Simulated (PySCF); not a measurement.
System: C3H3AgO (Ag(CO)(vinyl)).

Input

```
{"job": {"kind": "uv", "xc": "CAM-B3LYP", "basis": "def2-SVPD", "ip": true, "nstates": 10}, "charge": 0, "multiplicity": 1}
Ag    -0.229022    -0.331305     1.083474
C     -0.644268    -0.197644     3.076161
O     -0.878110    -0.118225     4.175736
C      0.188344    -0.471008    -0.924281
C      0.374230     0.561452    -1.762115
H      0.275491    -1.468961    -1.380969
H      0.315586     1.607626    -1.438566
H      0.597749     0.418066    -2.829441
```

Command:

```sh
OMP_NUM_THREADS=1 python probes_run.py task.json out
```

Geometry: PBE0-D3(BJ)/def2-SVP; core potentials replace the inner electrons of Ag.

The calculation used CAM-B3LYP/def2-SVPD, SCF density, gas phase, scalar-relativistic core potentials on the heavy atoms in PySCF.

Question: What can the converged electron density and electron localisation function tell about the bonding?

Answer: C–O (1.13 Å): the density is about 4.1 e/Å³ at the midpoint; the ELF peaks at about 0.85 between the atoms: a short, multiple covalent bond.
C–C (1.34 Å): the density is about 2.3 e/Å³ at the midpoint; the ELF peaks at about 0.95 between the atoms: a short, multiple covalent bond.
C–Ag (2.04 Å): ρ is about 0.74 e/Å³ halfway; the ELF peaks at about 0.95 in the valence shell of C, 0.6 Å from its nucleus, and is about 0.15 at the midpoint.
C–H (1.10 Å): ρ is about 1.9 e/Å³ halfway; the ELF climbs to about 1 towards the hydrogen, as it does in any bond to H; a covalent bond by its length.

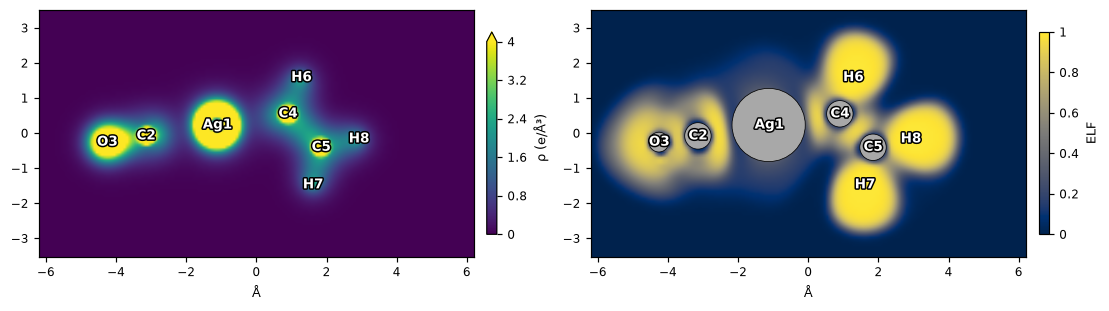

Computed electron density and electron localisation function on the molecular plane, in this order. Grey discs cover the atomic cores in the ELF map. 

Time and hardware: the TDDFT CAM-B3LYP/def2-SVPD run behind this (8 atoms in its input) took 61 s of wall time on one thread (processor not recorded).
